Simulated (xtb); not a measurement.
**C3H5AlBCl (SMILES ClB1C=[CH][AlH][CH2]1): levels of theory compared**

Aim: a comparison of 3 runs (GFN-FF, GFN2-xTB, GFN0-xTB) of C3H5AlBCl. 

Program for the calculation: xtb 6.7.1 later snapshot.

3 further runs of the same task are left out: 3 set aside as unsound or not needed.

## Step 1: Starting point

C3H5AlBCl: 11 atoms, total charge 0, spin state singlet. As SMILES, `ClB1C=[CH][AlH][CH2]1`. Geometry: optimised at GFN2-xTB.

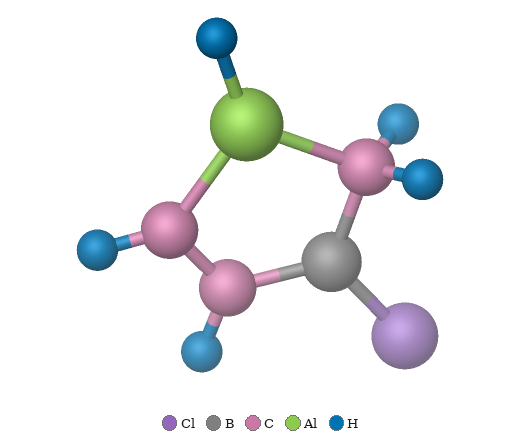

The structure, seen from a chosen angle (chlorine purple, boron grey, carbon pink, aluminium green, hydrogen blue).

## Step 2: Energy and forces at GFN-FF (run 1)

File geom.xyz:

```xyz
11
C3H5AlBCl
Cl     1.274598    -0.639901    -2.500575
B      0.509168    -0.242803    -1.015098
C      0.459026    -1.304501     0.127274
C     -0.131328    -0.993671     1.308757
Al    -0.772662     0.874271     1.103032
C     -0.154563     1.183768    -0.763414
H      0.894087    -2.292083    -0.021733
H     -0.148739    -1.755848     2.087051
H     -1.520020     1.742109     2.133523
H      0.580308     1.982916    -0.921688
H     -0.924575     1.388842    -1.516631
```

On the command line:

```console
$ xtb --grad --gfnff -- geom.xyz > out.txt 2> xtb.err
```

The log of the run:

```text
* xtb version 6.7.1
[...]
         ::                     SUMMARY                     ::
         :::::::::::::::::::::::::::::::::::::::::::::::::::::
         :: total energy              -1.462151739973 Eh    ::
         :: gradient norm              0.065963735603 Eh/a0 ::
         ::.................................................::
         :: bond energy               -1.513744126382 Eh    ::
         :: angle energy               0.003907253141 Eh    ::
         :: torsion energy             0.000808167823 Eh    ::
         :: repulsion energy           0.063841644529 Eh    ::
         :: electrostat energy        -0.011409713665 Eh    ::
         :: dispersion energy         -0.006308417493 Eh    ::
         :: HB energy                 -0.000002310327 Eh    ::
         :: XB energy                  0.000000000000 Eh    ::
         :: bonded atm energy          0.000755762401 Eh    ::
         :: external energy            0.000000000000 Eh    ::
         :: add. restraining           0.000000000000 Eh    ::
         :: total charge              -0.000000000000 e     ::
[...]
molecular dipole:
                 x           y           z       tot (Debye)
 q only:       -0.496       0.338       0.892       2.733
           -------------------------------------------------
          | TOTAL ENERGY               -1.462151739973 Eh   |
          | GRADIENT NORM               0.065963735603 Eh/α |
           -------------------------------------------------
########################################################################
[WARNING] Runtime exception occurred
-1- gfnff_setup: Could not read topology file.
########################################################################
[...]
```

Standard error:

```text
normal termination of xtb
```

Wall time 0.018 s (1 thread of Arm Neoverse N1, shared host).

## Step 3: Energy and gradient at GFN2-xTB (run 2)

File .CHRG:

```
0
```

File .UHF:

```
0
```

File mol.coord:

```
$coord
      2.408641138996     -1.209237636874     -4.725401904086  cl
      0.962188071423     -0.458831172238     -1.918257209655  b
      0.867433424082     -2.465149619300      0.240513002786  c
     -0.248173952495     -1.877766047983      2.473192293687  c
     -1.460119566906      1.652132748703      2.084428386698  al
     -0.292081739001      2.236997315096     -1.442643379705  c
      1.689579561588     -4.331409124911     -0.041069417866  h
     -0.281075974051     -3.318071836472      3.943954798126  h
     -2.872421503954      3.292108889246      4.031774150590  h
      1.096623187929      3.747168168138     -1.741737892354  h
     -1.747193531676      2.624531010378     -2.866017222117  h
$end
```

On the command line:

```console
$ xtb mol.coord --gfn 2 --json --grad | tee mol.out
```

The log of the run:

```text
* xtb version 6.7.1
[...]
          :  # basis functions                  41          :
[...]
          :  # electrons                        30          :
[...]
          :  Hamiltonian                  GFN2-xTB          :
[...]
          :  net charge                          0          :
          :  unpaired electrons                  0          :
[...]
   *** convergence criteria satisfied after 17 iterations ***
[...]
         ::                     SUMMARY                     ::
         :::::::::::::::::::::::::::::::::::::::::::::::::::::
         :: total energy             -15.779223301272 Eh    ::
         :: gradient norm              0.000840405386 Eh/a0 ::
         :: HOMO-LUMO gap              2.523465892293 eV    ::
         ::.................................................::
         :: SCC energy               -15.944517094413 Eh    ::
         :: -> isotropic ES            0.052454942532 Eh    ::
         :: -> anisotropic ES          0.004323136910 Eh    ::
         :: -> anisotropic XC         -0.000478308572 Eh    ::
         :: -> dispersion             -0.007576789877 Eh    ::
         :: repulsion energy           0.165293793141 Eh    ::
         :: add. restraining           0.000000000000 Eh    ::
         :: total charge               0.000000000000 e     ::
         :::::::::::::::::::::::::::::::::::::::::::::::::::::
[...]
        15        2.0000           -0.3732262             -10.1560 (HOMO)
        16                         -0.2804905              -7.6325 (LUMO)
[...]
          | TOTAL ENERGY              -15.779223301272 Eh   |
          | GRADIENT NORM               0.000840405386 Eh/α |
          | HOMO-LUMO GAP               2.523465892293 eV   |
           -------------------------------------------------
[...]
```

Standard error:

```text
normal termination of xtb
```

Wall time 0.038 s (1 thread of Arm Neoverse N1, shared host).

## Step 4: Energy and gradient at GFN0-xTB (run 3)

File xtb.inp:

```
$chrg 0
$spin 0
$end
```

File struc.xyz:

```xyz
11

Cl     1.27459800    -0.63990100    -2.50057500
B      0.50916800    -0.24280300    -1.01509800
C      0.45902600    -1.30450100     0.12727400
C     -0.13132800    -0.99367100     1.30875700
Al    -0.77266200     0.87427100     1.10303200
C     -0.15456300     1.18376800    -0.76341400
H      0.89408700    -2.29208300    -0.02173300
H     -0.14873900    -1.75584800     2.08705100
H     -1.52002000     1.74210900     2.13352300
H      0.58030800     1.98291600    -0.92168800
H     -0.92457500     1.38884200    -1.51663100
```

On the command line:

```console
$ xtb struc.xyz -I xtb.inp --grad --gfn 0 --parallel 1 | tee run.log
```

The log of the run:

```text
* xtb version 6.7.1
[...]
          :  # basis functions                  46          :
[...]
          :  # electrons                        30          :
[...]
 Zeroth order Hamiltonian       ...        0 min,  0.001 sec ( 14.293%)
[...]
         ::                     SUMMARY                     ::
         :::::::::::::::::::::::::::::::::::::::::::::::::::::
         :: total energy             -16.026167049964 Eh    ::
         :: gradient norm              0.030500006698 Eh/a0 ::
         :: HOMO-LUMO gap              3.082010175668 eV    ::
         ::.................................................::
         :: H0 energy                -16.120723827074 Eh    ::
         :: repulsion energy           0.174250031090 Eh    ::
         :: electrostat energy        -0.050577256322 Eh    ::
         :: -> Gsolv                   0.000000000000 Eh    ::
         ::    -> Gsasa                0.000000000000 Eh    ::
         ::    -> Gshift               0.000000000000 Eh    ::
         :: dispersion energy         -0.003459103573 Eh    ::
         :: short-range corr.         -0.025656894085 Eh    ::
         :: add. restraining           0.000000000000 Eh    ::
         :: total charge              -0.000000000000 e     ::
         :::::::::::::::::::::::::::::::::::::::::::::::::::::
[...]
        15        2.0000           -0.4176942             -11.3660 (HOMO)
        16                         -0.3044324              -8.2840 (LUMO)
[...]
          | TOTAL ENERGY              -16.026167049964 Eh   |
          | GRADIENT NORM               0.030500006698 Eh/α |
          | HOMO-LUMO GAP               3.082010175668 eV   |
           -------------------------------------------------
[...]
```

Standard error:

```text
normal termination of xtb
```

Wall time 0.03 s (1 thread of Arm Neoverse N1, shared host).

## Step 5: All runs side by side

| run | level | energy (Eh) | dipole moment (D) | dispersion energy (kJ/mol) | largest force (eV/Å) | wall time |
| --- | --- | --- | --- | --- | --- | --- |
| 1 | GFN-FF | -1.462152 | 2.73 | -16.56 | 1.811 | 0.018 s |
| 2 | GFN2-xTB | -15.779223 | 0.94 | -19.89 | 0.027 | 0.038 s |
| 3 | GFN0-xTB | -16.026167 | 0.51 | -9.08 | 0.867 | 0.03 s |

## Step 6: What came out

| quantity | value |
| --- | --- |
| run 3: total energy | -16.02617 Eh |
| run 3: dipole moment | 0.51 D |
| run 3: HOMO energy | -11.37 eV |
| run 3: LUMO energy | -8.28 eV |
| run 3: HOMO–LUMO gap | 3.08 eV |
| run 3: dispersion energy | -9.08 kJ/mol |
| run 3: largest force on an atom | 0.867 eV/Å |
| run 3: mean polarisability (D4 model) | 86.3 bohr³ |

**Reading.** The dipole moment (its size) runs from 0.51 D (GFN0-xTB) to 2.73 D (GFN-FF). Force-field and semi-empirical energies have zeros of their own, so their totals don't compare. All runs together took 0.086 s, the longest 0.038 s.
